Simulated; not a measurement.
# NH2: geometry relaxation

NH2, multiplicity 2, SMILES [NH2], computed with CCSD/jorge-DZP, ROHF, sfX2C.

The geometry comes from this level: PBE0-D4/def2-TZVP.

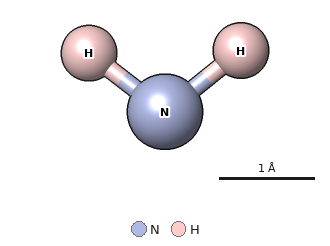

*The structure as given in the input (ball-and-stick view, seen at a tilt).*

Bond lengths as drawn: H–N 1.03 Å.

## Input
```yaml
crystal:
  periodic: [false, false, false]
  atoms:
    - symbol: N
      position_ang: [0.337090, -0.200010, 0.166180]
    - symbol: H
      position_ang: [0.130750, 0.805920, 0.159430]
    - symbol: H
      position_ang: [-0.467840, -0.605900, -0.325600]
basis:
  gaussian:
    orbitals: jorge-DZP.json
total_charge: 0
magnetization:
  spin_polarized: false
  initial_magnetization: 1
hamiltonian:
  pseudopotentials:
    relativity: scalar
correlation:
  method: ccsd
  frozen_orbitals: {H: 0, "N": 1}
relax:
  f_tol: 0.05
```

Machine: 1 thread of Arm Neoverse V2, 24 GiB of memory available, shared host.

Command:
```bash
dft run molecule.yaml --threads 1 --pin off --max-ram 3480MiB --events-out events.jsonl --progress --plain --runs-dir runs
```

## Output
```
The last accepted step is kept in runs//last_step.txt (removed where the run ends without a failure and the disk answers)
Functional definition: HF
  name "HF"
  exchange = exact_x
  correlation = 0
275 factors; integrals over basis functions are off by at most 3.2e-4 eV
mean field evaluation 1: about -1512.3101 eV, gradient 1.5e1 eV
mean field evaluation 2: about -1512.3101 eV, gradient 1.5e1 eV
mean field evaluation 4: about -1512.8725 eV, gradient 1.5e0 eV
mean field evaluation 8: about -1512.8794 eV, gradient 3.1e-5 eV
mean field evaluation 16: about -1512.8791 eV, gradient 1.9e-1 eV
mean field evaluation 32: about -1510.6834 eV, gradient 5.4e-3 eV
mean field -1512.87942014 eV, -55.5972932237 hartree, gradient 2.8e-6 eV, S^2 0.750000; 1 other end points of the search recorded, 0 dependent functions left out
determinant -1512.87942014 eV, -55.5972932237 hartree, with singles and doubles -1517.41848631 eV, -55.7641008287 hartree
determinant -1510.68335618 eV, -55.5165893617 hartree, with singles and doubles -1515.20068709 eV, -55.6825982106 hartree
1 core orbitals not correlated: weight in the atoms' cores, before any rotation towards them, 1.000 or more for the frozen orbitals, at most 0.000 for the correlated occupied ones
reference -1512.87942014 eV, -55.5972932237 hartree; 4, 3 occupied and 20, 21 virtual orbitals, 275 factors
second order -3.94576708 eV of doubles, -0.07326351 eV of singles
cycle   1  -4.53911433 eV  change   -4.8e-5 eV  update   1.8e-4
cycle   2  -4.53917019 eV  change   -5.6e-5 eV  update   1.1e-4
cycle   3  -4.53916263 eV  change    7.6e-6 eV  update   3.5e-5
cycle   4  -4.53916340 eV  change   -7.7e-7 eV  update   1.4e-5
cycle   5  -4.53917772 eV  change   -1.4e-5 eV  update   4.1e-6
cycle   6  -4.53917796 eV  change   -2.4e-7 eV  update   9.8e-7
the calculation of the forces begins
relax step   1: F+E_penalty+E_count = -1517.41859810 eV  Δ(F+E_penalty+E_count) = +0.000e0 eV  max|allowed force component| = 5.562e-1 eV/Å  Δτ_max = 0.0000 Å  (59 SCF iters, accepted)
these checks for a lower state are left out or cut short: starts, cluster_reference, orbital_swaps, neighbouring_geometries, increment
275 factors; integrals over basis functions are off by at most 3.3e-4 eV
mean field -1512.86967230 eV, -55.5969349970 hartree, gradient 1.0e-6 eV, S^2 0.750000; 0 other end points of the search recorded, 0 dependent functions left out
1 core orbitals not correlated: weight in the atoms' cores, before any rotation towards them, 1.000 or more for the frozen orbitals, at most 0.000 for the correlated occupied ones
reference -1512.86967230 eV, -55.5969349970 hartree; 4, 3 occupied and 20, 21 virtual orbitals, 275 factors
second order -3.95818981 eV of doubles, -0.07346173 eV of singles
cycle   1  -4.41805388 eV  change   -3.9e-1 eV  update   3.6e-2
cycle   2  -4.54550786 eV  change   -1.3e-1 eV  update   1.3e-2
cycle   3  -4.55407882 eV  change   -8.6e-3 eV  update   3.9e-3
cycle   4  -4.55458627 eV  change   -5.1e-4 eV  update   1.5e-3
cycle   5  -4.55491273 eV  change   -3.3e-4 eV  update   6.1e-4
cycle   6  -4.55500677 eV  change   -9.4e-5 eV  update   1.9e-4
cycle   7  -4.55503052 eV  change   -2.4e-5 eV  update   7.4e-5
cycle   8  -4.55502681 eV  change    3.7e-6 eV  update   2.9e-5
cycle   9  -4.55503219 eV  change   -5.4e-6 eV  update   9.0e-6
cycle  10  -4.55503077 eV  change    1.4e-6 eV  update   2.7e-6
cycle  11  -4.55503028 eV  change    4.9e-7 eV  update   7.9e-7
the calculation of the forces begins
relax step   2: F+E_penalty+E_count = -1517.42470258 eV  Δ(F+E_penalty+E_count) = -6.104e-3 eV  max|allowed force component| = 1.896e-1 eV/Å  Δτ_max = 0.0056 Å  (28 SCF iters, accepted)
these checks for a lower state are left out or cut short: starts, cluster_reference, orbital_swaps, neighbouring_geometries, increment
275 factors; integrals over basis functions are off by at most 3.4e-4 eV
mean field evaluation 64: about -1512.8628 eV, gradient 1.0e-6 eV
mean field -1512.86277203 eV, -55.5966814170 hartree, gradient 1.0e-6 eV, S^2 0.750000; 0 other end points of the search recorded, 0 dependent functions left out
1 core orbitals not correlated: weight in the atoms' cores, before any rotation towards them, 1.000 or more for the frozen orbitals, at most 0.000 for the correlated occupied ones
reference -1512.86277203 eV, -55.5966814170 hartree; 4, 3 occupied and 20, 21 virtual orbitals, 275 factors
second order -3.96437535 eV of doubles, -0.07354684 eV of singles
cycle   1  -4.42457804 eV  change   -3.9e-1 eV  update   3.6e-2
cycle   2  -4.55304671 eV  change   -1.3e-1 eV  update   1.3e-2
cycle   3  -4.56175090 eV  change   -8.7e-3 eV  update   4.0e-3
cycle   4  -4.56227155 eV  change   -5.2e-4 eV  update   1.5e-3
cycle   5  -4.56260593 eV  change   -3.3e-4 eV  update   6.3e-4
cycle   6  -4.56270253 eV  change   -9.7e-5 eV  update   2.0e-4
cycle   7  -4.56272732 eV  change   -2.5e-5 eV  update   7.6e-5
cycle   8  -4.56272392 eV  change    3.4e-6 eV  update   3.0e-5
cycle   9  -4.56272951 eV  change   -5.6e-6 eV  update   9.2e-6
cycle  10  -4.56272798 eV  change    1.5e-6 eV  update   2.8e-6
cycle  11  -4.56272741 eV  change    5.7e-7 eV  update   8.2e-7
the calculation of the forces begins
relax step   3: F+E_penalty+E_count = -1517.42549944 eV  Δ(F+E_penalty+E_count) = -7.969e-4 eV  max|allowed force component| = 9.902e-3 eV/Å  Δτ_max = 0.0043 Å  (29 SCF iters, accepted)
275 factors; integrals over basis functions are off by at most 3.4e-4 eV
mean field evaluation 96: about -1510.6114 eV, gradient 1.4e-4 eV
mean field -1512.86277203 eV, -55.5966814170 hartree, gradient 1.0e-6 eV, S^2 0.750000; 2 other end points of the search recorded, 0 dependent functions left out
determinant -1512.86277203 eV, -55.5966814170 hartree, with singles and doubles -1517.42537796 eV, -55.7643540922 hartree
determinant -1510.61140839 eV, -55.5139453290 hartree, with singles and doubles -1515.15035125 eV, -55.6807484028 hartree
1 core orbitals not correlated: weight in the atoms' cores, before any rotation towards them, 1.000 or more for the frozen orbitals, at most 0.000 for the correlated occupied ones
reference -1512.86277203 eV, -55.5966814170 hartree; 4, 3 occupied and 20, 21 virtual orbitals, 275 factors
second order -3.96437535 eV of doubles, -0.07354684 eV of singles
cycle   1  -4.56265851 eV  change   -5.3e-5 eV  update   2.0e-4
cycle   2  -4.56271939 eV  change   -6.1e-5 eV  update   1.3e-4
cycle   3  -4.56271176 eV  change    7.6e-6 eV  update   3.8e-5
cycle   4  -4.56271278 eV  change   -1.0e-6 eV  update   1.5e-5
cycle   5  -4.56272890 eV  change   -1.6e-5 eV  update   4.4e-6
cycle   6  -4.56272922 eV  change   -3.2e-7 eV  update   1.0e-6
```

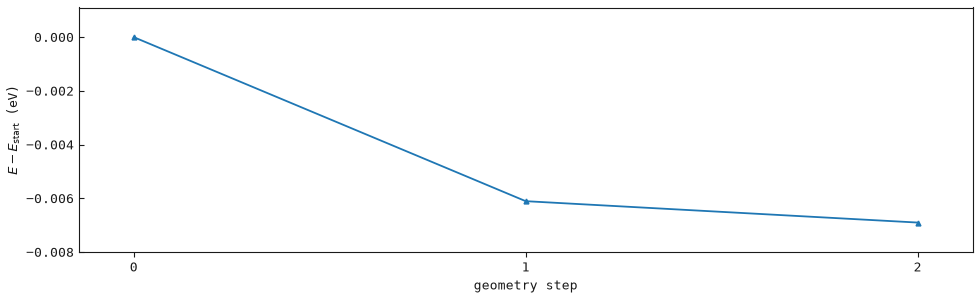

*Progress of the relaxation, step by step (the first geometry is step 0 here and step 1 in the log).*

N1 moves most after the best rigid fit: 0.010 Å. Largest moves by element: N 0.010 Å, H 0.007 Å. Among the contacts that change: N1–H2 1.027 → 1.040 Å. The energy falls by 0.007 eV in 2 geometry steps. Largest force component: 0.56 eV/Å at the start, 0.0099 eV/Å at the end. (Atoms are counted from 1 in the order of the input.)

```
the calculation of the forces begins
Total energy: -1517.42550125 eV, -55.7643586230 hartree
Relativity: scalar
Atom 0 at     0.344921    -0.204657     0.170040 Å, force     0.009903    -0.005876     0.004882 eV/Å
Atom 1 at     0.128549     0.812287     0.158889 Å, force    -0.007211    -0.002391    -0.004272 eV/Å
Atom 2 at    -0.473470    -0.607620    -0.328919 Å, force    -0.002692     0.008267    -0.000610 eV/Å
Dipole moment:    -0.322990     0.191645    -0.159226 e Å
```

## Trajectory as extended XYZ (Å, eV, eV/Å), 3 frames, from step=1 to step=3
```
3
Properties=species:S:1:pos:R:3:forces:R:3 step=1 energy=-1517.41860
N     0.3371   -0.2000    0.1662    0.5562  -0.3300   0.2742
H     0.1308    0.8059    0.1594   -0.1403   0.4899  -0.0255
H    -0.4678   -0.6059   -0.3256   -0.4159  -0.1599  -0.2487
3
Properties=species:S:1:pos:R:3:forces:R:3 step=2 energy=-1517.42470
N     0.3415   -0.2026    0.1683    0.1896  -0.1125   0.0935
H     0.1304    0.8115    0.1598   -0.0639   0.1292  -0.0217
H    -0.4719   -0.6089   -0.3282   -0.1257  -0.0167  -0.0718
3
Properties=species:S:1:pos:R:3:forces:R:3 step=3 energy=-1517.42550
N     0.3449   -0.2047    0.1700    0.0099  -0.0059   0.0049
H     0.1285    0.8123    0.1589   -0.0072  -0.0024  -0.0043
H    -0.4735   -0.6076   -0.3289   -0.0027   0.0083  -0.0006
```

## Key numbers

```csv
quantity,value
outcome,converged
total energy,−55.764359 hartree
SCF energy,−55.596681 hartree
MP2 energy,−55.745072 hartree
CCSD energy,−55.764359 hartree
correlation energy,−0.167677 hartree
basis functions,25
largest force,0.013 eV/Å
T1 diagnostic,0.013
⟨S²⟩,0.750
SCF solution under orbital rotations,stable
wall time,2 s
peak memory,0.094 GiB
```
